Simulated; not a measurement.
A series of calculations on Mo16F

## 1. Relaxation

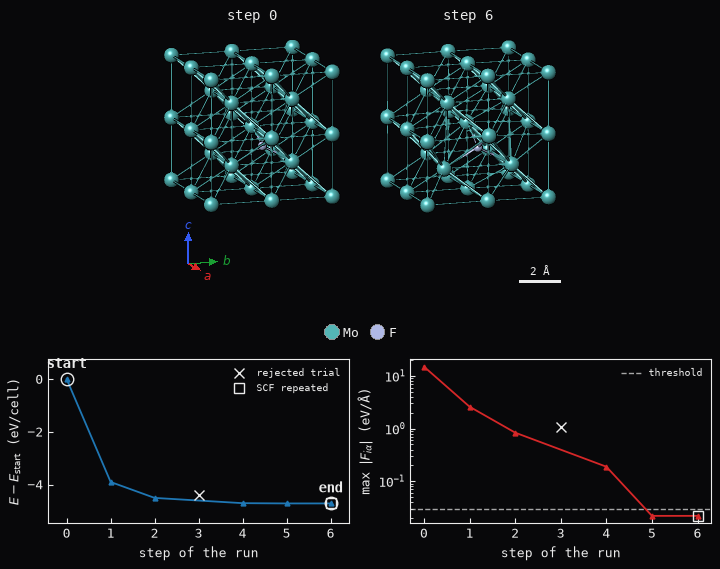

First and last geometry of a relaxation of a defect cell of composition Mo16F, with the history of the run. The picture is a ball-and-stick view of the cell of the calculation (origin shifted), seen slightly off an axis.

It is an interstitial F in bcc Mo. The run was meant to prepare an end point of a later path (interstitial hop) calculation, from a guessed geometry; whether the relaxed structure still is that end point isn't judged here.

The calculation used DFT PBE-D3(BJ), scalar-relativistic, plane waves, PAW.

The input:
```yaml
crystal:
  lattice:
    - [6.3, 0.0, 0.0]
    - [0.0, 6.3, 0.0]
    - [0.0, 0.0, 6.3]
  atoms:
    - { symbol: Mo, position: [0.0, 0.0, 0.0] }
    - { symbol: Mo, position: [0.5, 0.0, 0.0] }
    - { symbol: Mo, position: [0.0, 0.5, 0.0] }
    - { symbol: Mo, position: [0.0, 0.0, 0.5] }
    - { symbol: Mo, position: [0.25, 0.25, 0.25] }
    - { symbol: Mo, position: [0.5, 0.5, 0.0] }
    - { symbol: Mo, position: [0.5, 0.0, 0.5] }
    - { symbol: Mo, position: [0.75, 0.25, 0.25] }
    - { symbol: Mo, position: [0.0, 0.5, 0.5] }
    - { symbol: Mo, position: [0.25, 0.75, 0.25] }
    - { symbol: Mo, position: [0.25, 0.25, 0.75] }
    - { symbol: Mo, position: [0.5, 0.5, 0.5] }
    - { symbol: Mo, position: [0.75, 0.75, 0.25] }
    - { symbol: Mo, position: [0.75, 0.25, 0.75] }
    - { symbol: Mo, position: [0.25, 0.75, 0.75] }
    - { symbol: Mo, position: [0.75, 0.75, 0.75] }
    - { symbol: F, position: [0.7381314, 0.5064298, 0.3867349] }
basis:
  ecutwfc: 420.0
kpoints:
  mp_grid: { grid: [3, 3, 3] }
hamiltonian:
  xc: pbe
  dispersion: d3bj
scf:
  occupations: { method: fermi_dirac, width: 0.1 }
  lower_state_search: "off"
relax:
  f_tol: 0.03
  max_steps: 60
  adjacent_minimum: "off"
```

Run as
```bash
dft run input.yaml --threads 4 --pin off --max-ram 10240MiB --backend cpu --events-out ev --progress --plain --runs-dir out
```

### Did the run converge, and what did it change?

It converged. The atom that moves furthest is Mo12 (0.25 Å along [−1 0 1]). Largest moves by element: Mo 0.25 Å, F 0.11 Å. The cell stays as it was. Near-neighbour distances that change, for instance: Mo12–Mo13 2.728 → 3.130 Å, Mo8–Mo13 3.150 → 3.527 Å, Mo8–Mo13 (another image) 3.150 → 2.773 Å, Mo12–F17 1.662 → 2.002 Å. Among the angles between lasting bonds that change: Mo9–F17–Mo12 131.1° → 123.5°, Mo8–F17–Mo9 97.4° → 103.0°, Mo9–F17–Mo13 100.1° → 103.0°. The energy falls by 4.718 eV per cell of the calculation in 4 accepted moves (6 points after the start). The largest force component goes from 15 to 0.022 eV/Å. The line search rejected the trial step at point 3 of the run, counted from 0. 1 step only repeated the SCF at the same geometry.

Limits of the set-up: the cell has an odd number of electrons but was run without spin polarisation; the periodic images lie only 6.3 Å apart, so the values are limited by the cell's size.

## 2. Relaxation

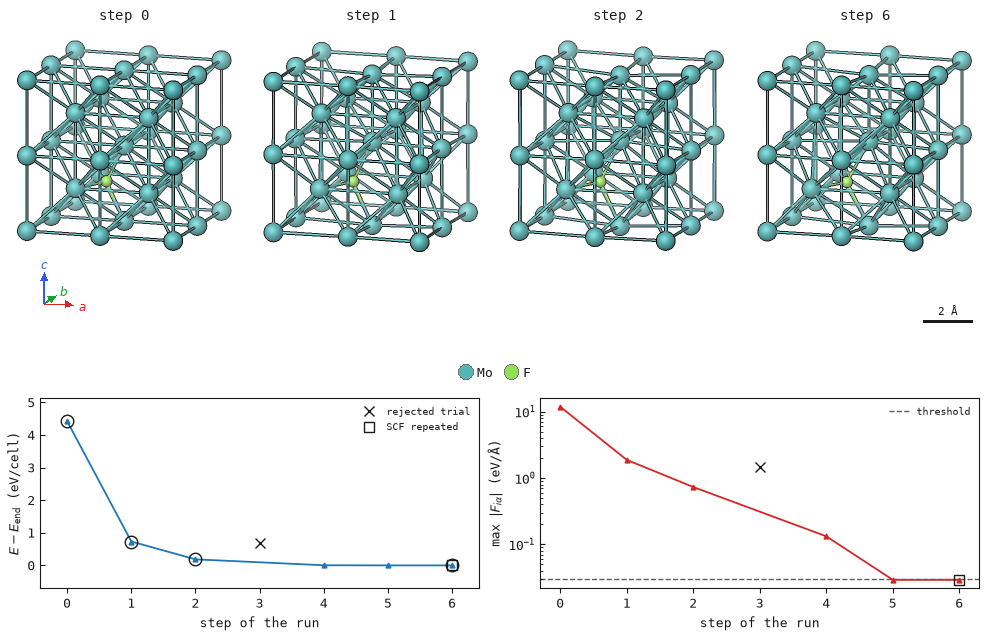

Frames of a relaxation of a defect cell of composition Mo16F, marked on the history of the run. A ball-and-stick model of the cell of the calculation, reduced to other axes (origin shifted), seen slightly off an axis. Lengths and directions refer to the drawn axes.

It is an interstitial F in bcc Mo. The run was meant to prepare an end point of a later path (interstitial hop) calculation, from a guessed geometry; whether the relaxed structure still is that end point isn't judged here.

Theory: DFT PBE-D3(BJ), scalar-relativistic, plane waves, PAW.

The input:
```yaml
crystal:
  lattice:
    - [6.3, 0.0, 0.0]
    - [0.0, 6.3, 0.0]
    - [0.0, 0.0, 6.3]
  atoms:
    - { symbol: Mo, position: [0.0, 0.0, 0.0] }
    - { symbol: Mo, position: [0.5, 0.0, 0.0] }
    - { symbol: Mo, position: [0.0, 0.5, 0.0] }
    - { symbol: Mo, position: [0.0, 0.0, 0.5] }
    - { symbol: Mo, position: [0.25, 0.25, 0.25] }
    - { symbol: Mo, position: [0.5, 0.5, 0.0] }
    - { symbol: Mo, position: [0.5, 0.0, 0.5] }
    - { symbol: Mo, position: [0.75, 0.25, 0.25] }
    - { symbol: Mo, position: [0.0, 0.5, 0.5] }
    - { symbol: Mo, position: [0.25, 0.75, 0.25] }
    - { symbol: Mo, position: [0.25, 0.25, 0.75] }
    - { symbol: Mo, position: [0.5, 0.5, 0.5] }
    - { symbol: Mo, position: [0.75, 0.75, 0.25] }
    - { symbol: Mo, position: [0.75, 0.25, 0.75] }
    - { symbol: Mo, position: [0.25, 0.75, 0.75] }
    - { symbol: Mo, position: [0.75, 0.75, 0.75] }
    - { symbol: F, position: [0.75108759, 0.62971113, 0.50609217] }
basis:
  ecutwfc: 420.0
kpoints:
  mp_grid: { grid: [3, 3, 3] }
hamiltonian:
  xc: pbe
  dispersion: d3bj
scf:
  occupations: { method: fermi_dirac, width: 0.1 }
  lower_state_search: "off"
relax:
  f_tol: 0.03
  max_steps: 60
  adjacent_minimum: "off"
output:
  write_density: true
  write_potential: true
  elf: true
  volumetric_format: npy
```

Launched with:
```bash
dft run input.yaml --threads 4 --pin off --max-ram 10240MiB --backend cpu --events-out ev --progress --plain --runs-dir out
```

### What happens along the run?

The largest moves, 0.25 Å, are those of Mo13 and Mo16. Mo16 goes along [1 0 1]. By element the largest moves are Mo 0.25 Å, F 0.05 Å. The cell doesn't change. Near-neighbour distances that change, for instance: Mo12–Mo13 2.728 → 3.134 Å, Mo13–Mo16 3.150 → 2.770 Å, Mo16–F17 1.713 → 2.003 Å, Mo9–F17 1.769 → 2.003 Å. Among the angles between lasting bonds that change: Mo13–F17–Mo16 128.6° → 123.6°, Mo9–F17–Mo13 100.4° → 102.9°. The energy falls by 4.425 eV per cell of the calculation in 4 accepted moves (6 points after the start). Largest force component: 12 eV/Å at the start, 0.029 eV/Å at the end. The line search rejected the trial step at point 3 of the run, counted from 0. 1 step only repeated the SCF at the same geometry. Cost: 70 s on 4 threads of AMD EPYC 7R13 Processor (Zen 3) (shared host), peak memory 1.3 GiB. From step 0 to 1: Mo atoms move most (0.19 Å), energy −3.692 eV per cell of the calculation. From step 1 to 2: Mo atoms move most (0.14 Å), energy −0.547 eV per cell of the calculation. From step 2 to 6: Mo13 moves most (0.08 Å), energy −0.186 eV per cell of the calculation.

Limits of the set-up: the cell has an odd number of electrons but was run without spin polarisation; the periodic images lie only 6.3 Å apart, so the values are limited by the cell's size.

## 3. Path

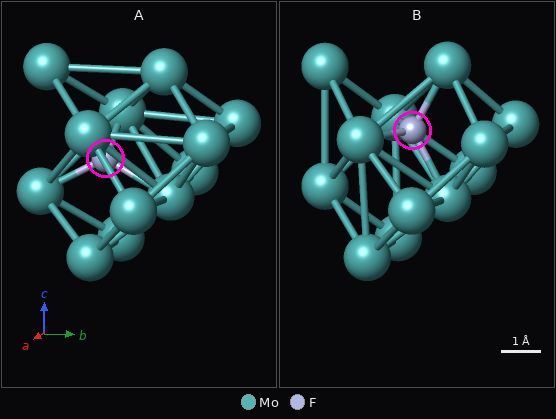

The two relaxed end points of a path for Mo with an interstitial F (17 atoms in the cell). The picture is a ball-and-stick view of the atoms within 3.6 Å of the middle of the path, seen slightly off an axis. The moving atom is ringed, with any periodic copies. Bonds to atoms that aren't drawn are left out.

The calculation used DFT PBE-D3(BJ), scalar-relativistic, plane waves, PAW.

Input
```yaml
crystal:
  lattice:
    - [6.3, 0.0, 0.0]
    - [0.0, 6.3, 0.0]
    - [0.0, 0.0, 6.3]
  atoms:
    - { symbol: Mo, position: [0.00362695, 0.00037558, -0.00371913] }
    - { symbol: Mo, position: [0.49488731, 0.00037593, -0.00377403] }
    - { symbol: Mo, position: [0.00147013, 0.50040007, -0.00032837] }
    - { symbol: Mo, position: [0.0006439, 0.00044064, 0.50380423] }
    - { symbol: Mo, position: [0.24920583, 0.24904326, 0.24758803] }
    - { symbol: Mo, position: [0.49713557, 0.5003873, -0.00026415] }
    - { symbol: Mo, position: [0.49794099, 0.00044233, 0.50377431] }
    - { symbol: Mo, position: [0.74921664, 0.22033671, 0.22530335] }
    - { symbol: Mo, position: [0.02940887, 0.50042734, 0.52611573] }
    - { symbol: Mo, position: [0.24919649, 0.75171358, 0.24760447] }
    - { symbol: Mo, position: [0.24930528, 0.24604372, 0.75510671] }
    - { symbol: Mo, position: [0.46948291, 0.50045182, 0.52590156] }
    - { symbol: Mo, position: [0.74920668, 0.78023772, 0.22548425] }
    - { symbol: Mo, position: [0.74928077, 0.24822817, 0.75166306] }
    - { symbol: Mo, position: [0.24930731, 0.75477518, 0.75514919] }
    - { symbol: Mo, position: [0.74928034, 0.75253432, 0.75164855] }
    - { symbol: F, position: [0.74953542, 0.50021613, 0.37567714] }
basis:
  ecutwfc: 420.0
kpoints:
  mp_grid: { grid: [3, 3, 3] }
hamiltonian:
  xc: pbe
  dispersion: d3bj
scf:
  occupations: { method: fermi_dirac, width: 0.1 }
  lower_state_search: "off"
neb:
  images: 5
  f_tol: 0.03
  initial_path: idpp
  max_iterations: 38
  optimiser: lbfgs
  spring: 2.0
  final_atoms:
    - { symbol: Mo, position: [0.00449397, 0.00455689, 0.00035718] }
    - { symbol: Mo, position: [0.49563623, 0.00455536, 0.00035713] }
    - { symbol: Mo, position: [0.00145508, 0.49728825, 0.00036617] }
    - { symbol: Mo, position: [0.0021538, 0.00134637, 0.50036026] }
    - { symbol: Mo, position: [0.25006431, 0.24600064, 0.24594429] }
    - { symbol: Mo, position: [0.49867455, 0.49728805, 0.00036528] }
    - { symbol: Mo, position: [0.49797699, 0.00134257, 0.50035887] }
    - { symbol: Mo, position: [0.7500632, 0.24921463, 0.2482729] }
    - { symbol: Mo, position: [0.03021701, 0.47498951, 0.50038404] }
    - { symbol: Mo, position: [0.25006451, 0.75326375, 0.24898293] }
    - { symbol: Mo, position: [0.25006453, 0.2459902, 0.75479275] }
    - { symbol: Mo, position: [0.46990345, 0.474985, 0.50038563] }
    - { symbol: Mo, position: [0.75006743, 0.77561048, 0.22016989] }
    - { symbol: Mo, position: [0.75006452, 0.24920701, 0.75246668] }
    - { symbol: Mo, position: [0.25006522, 0.75326777, 0.75175501] }
    - { symbol: Mo, position: [0.75006533, 0.77552062, 0.78048036] }
    - { symbol: F, position: [0.75005747, 0.62528402, 0.5002928] }
  order_check: true
```

Run as
```bash
dft run input.yaml --threads 4 --pin off --max-ram 10240MiB --backend cpu --events-out ev --progress --plain --runs-dir out
```

Q: What barrier does the band find between them, and by what path?

A: The barrier is about 0.38 eV in both directions, with image 3 at the top; the ends have the same energy. The F atom travels furthest, 1.11 Å from end to end, along [0 1 1], on a straight line. At the highest image its nearest neighbour (Mo) is 1.97 Å away, against 2.00 Å at the start, and the surrounding atoms stand up to 0.13 Å off the mean of their end positions. The band converged in 13 iterations, with a climbing image at the top.

Energies of the converged images:

```json
{"image": "0", "path (Å)": "0.00", "E (eV)": "0.000"}
{"image": "1", "path (Å)": "0.23", "E (eV)": "0.074"}
{"image": "2", "path (Å)": "0.45", "E (eV)": "0.255"}
{"image": "3", "path (Å)": "0.67", "E (eV)": "0.375"}
{"image": "4", "path (Å)": "0.88", "E (eV)": "0.255"}
{"image": "5", "path (Å)": "1.10", "E (eV)": "0.075"}
{"image": "6", "path (Å)": "1.33", "E (eV)": "0.000"}
```

The geometry at the top of the path:

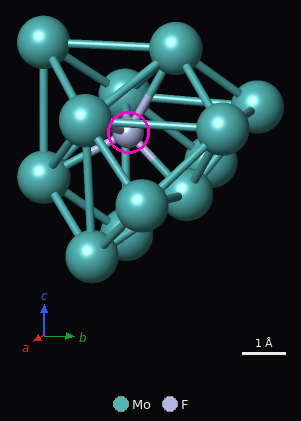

Limits of the set-up: the cell has an odd number of electrons but was run without spin polarisation; the periodic images lie only 6.3 Å apart, so the values are limited by the cell's size.
